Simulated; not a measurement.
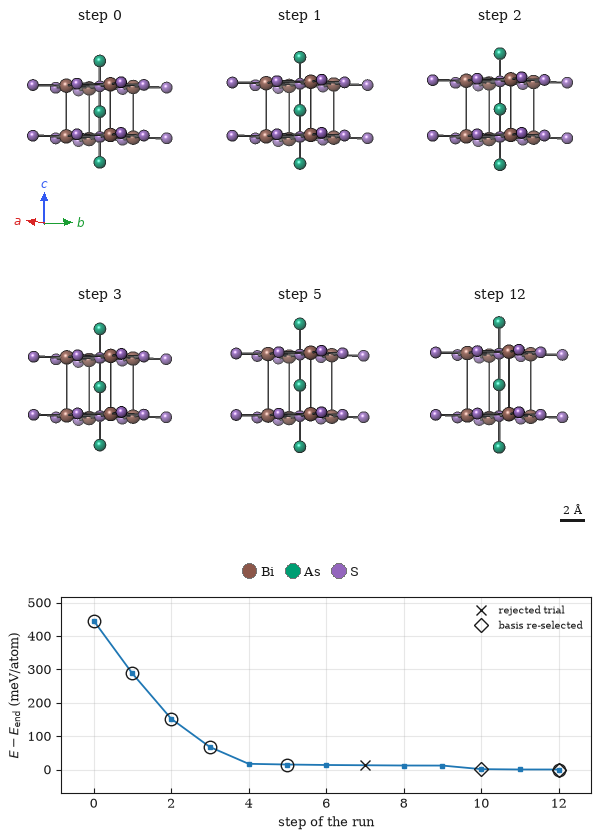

Frames of a relaxation of solid BiAsS (a generated structure, set up in Pmmm) (coarse preliminary run), marked on the history of the run. The picture is a ball-and-stick view of the cell of the calculation, seen from a free direction.

All numbers below come from an electronic-structure code, DFT PBE, scalar-relativistic, plane waves, PAW. Settings: plane-wave cutoff 420 eV; k-point mesh 4 × 4 × 4; occupations gaussian; smearing width 0.1 eV; no spin polarisation; cell and atoms relaxed; force threshold 0.04 eV/Å; at most 70 steps.

What happens along the run?

Answer. The atoms keep their places relative to the cell (all moves are under 0.005 Å). The drawn cell changes as follows: a 4.127 → 3.934 Å (−4.7 %), b 4.170 → 3.935 Å (−5.6 %), c 4.257 → 5.244 Å (+23.2 %); the volume changes by +10.8 %. Some distances before and after: As–S 2.129 → 2.622 Å, Bi–S 2.934 → 2.782 Å. The space group (tolerance 0.01 Å) goes from Pmmm (No. 47) to P4/mmm (No. 123). After 9 accepted moves (12 points after the start) the energy has fallen by 446 meV per atom. All forces vanish by symmetry, so only the cell relaxes. Pressure: 9.96 GPa at the start and 0.13 GPa at the end. The line search rejected the trial step at point 7 of the run, counted from 0. At 2 points the geometry stayed and the basis and grid were re-selected for the new cell (energy shift of 10.7 meV per atom at most each time). The run took 14 s on 1 thread of AMD EPYC 9R45 96-Core Processor (Zen 5) (shared host), peak memory 0.42 GiB. Energy changes below include the shifts from bases selected anew. From step 0 to 1: volume +7.0 %, energy −158 meV per atom. From step 1 to 2: volume +3.3 %, energy −135 meV per atom. From step 2 to 3: volume +1.2 %, energy −84.7 meV per atom. From step 3 to 5: volume −3.0 %, energy −52.5 meV per atom. From step 5 to 12: volume +2.1 %, energy −14.9 meV per atom.

Limits of the set-up: the k-point mesh may be coarse for a cell with partly filled bands.
